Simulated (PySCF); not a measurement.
**C4H12N2Si (SMILES C=CCN(C)N[SiH3]): density, localisation and related maps**

```xyz
19

C    -1.1335    2.0717   -1.6751
C    -1.2196    1.3136   -0.5995
C    -1.1724   -0.1814   -0.6095
N    -0.2444   -0.6539    0.4099
C    -0.2664   -2.0958    0.5451
N     1.0501   -0.1773    0.1332
Si    2.0254    0.4388    1.4048
H    -1.1811    3.1457   -1.6213
H    -1.0217    1.6496   -2.6611
H    -1.3200    1.7474    0.3848
H    -0.8969   -0.5497   -1.6143
H    -2.1616   -0.5771   -0.3557
H     0.0070   -2.6131   -0.3893
H     0.4415   -2.3793    1.3220
H    -1.2649   -2.4111    0.8424
H     1.4600   -0.5781   -0.7083
H     2.4316   -0.5558    2.4126
H     1.2420    1.4811    2.0599
H     3.2151    0.9340    0.7123
```

Geometry: GFN2-xTB.

The calculation used PySCF 2.14.0, CAM-B3LYP/def2-SVPD, SCF density, gas phase.

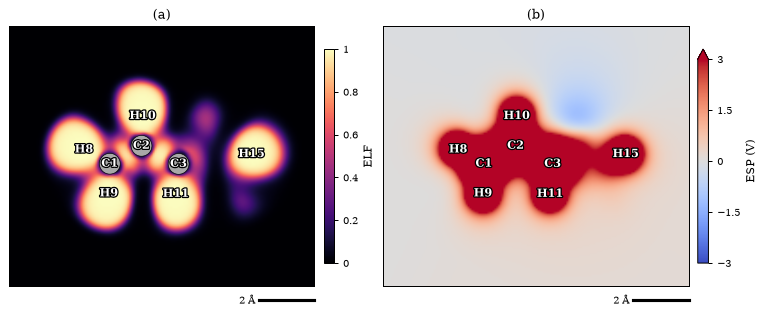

Figure 1. (a) ELF; (b) electrostatic potential on the plane of atoms C1, C2 and C3. Grey discs cover the atomic cores in the ELF map.

> Describe what can be read from this map.

The section cuts through C and H sites. C–C (1.32 Å): the ELF peaks at about 0.95 between the atoms (a short, multiple covalent bond). C–C (1.50 Å): the ELF peaks at about 0.95 between the atoms; localised, covalent bonding. C–H (1.08 Å): the ELF climbs to about 1 towards the hydrogen, as it does in any bond to H; an ordinary covalent bond to hydrogen. In this plane, outside the dense part of the molecule, the potential is most negative (−1.2 V) near N4, which lies off the plane.

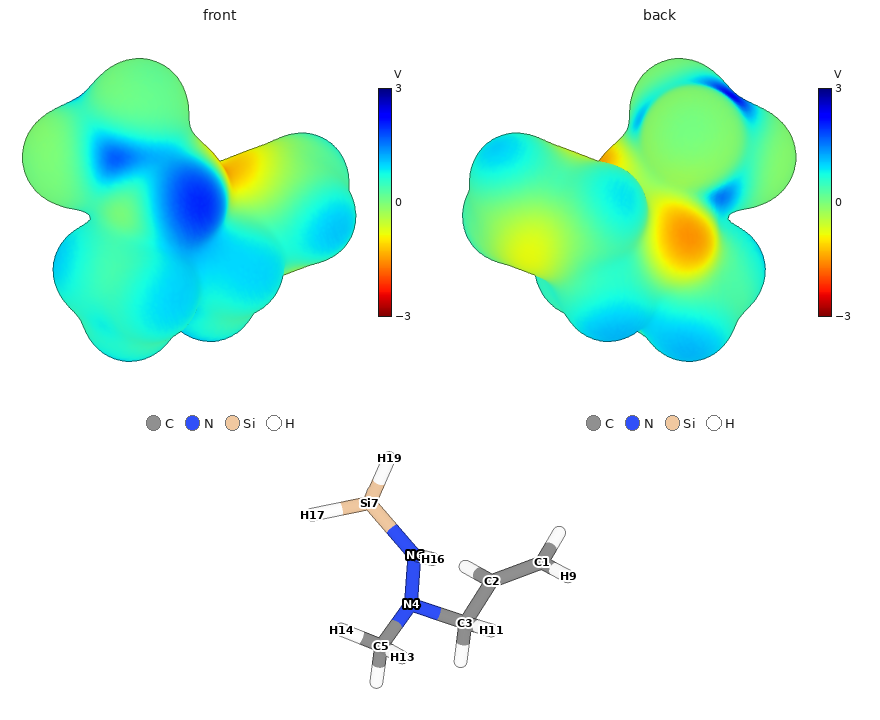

Figure 2. The electrostatic potential painted on the density surface at 0.004 e/bohr³, seen from the front and from behind; red is negative and blue positive. The bare structure is drawn below in the same view.

> Where is the surface potential most negative and most positive?

The most negative region (about −1.4 V, or −32 kcal/mol for a unit charge) lies over N4 and N6, the most positive (about +2.0 V, or +46 kcal/mol for a unit charge) over Si7 and H16.

> How polar is the molecule by this calculation?

Its dipole moment is 1.51 D.

Cost: the TDDFT CAM-B3LYP/def2-SVPD run behind this (19 atoms in its input) needed 75 s (wall time) on one thread of Arm Neoverse V1, with a peak memory of 1.1 GiB. The host was shared, so the time is rough.
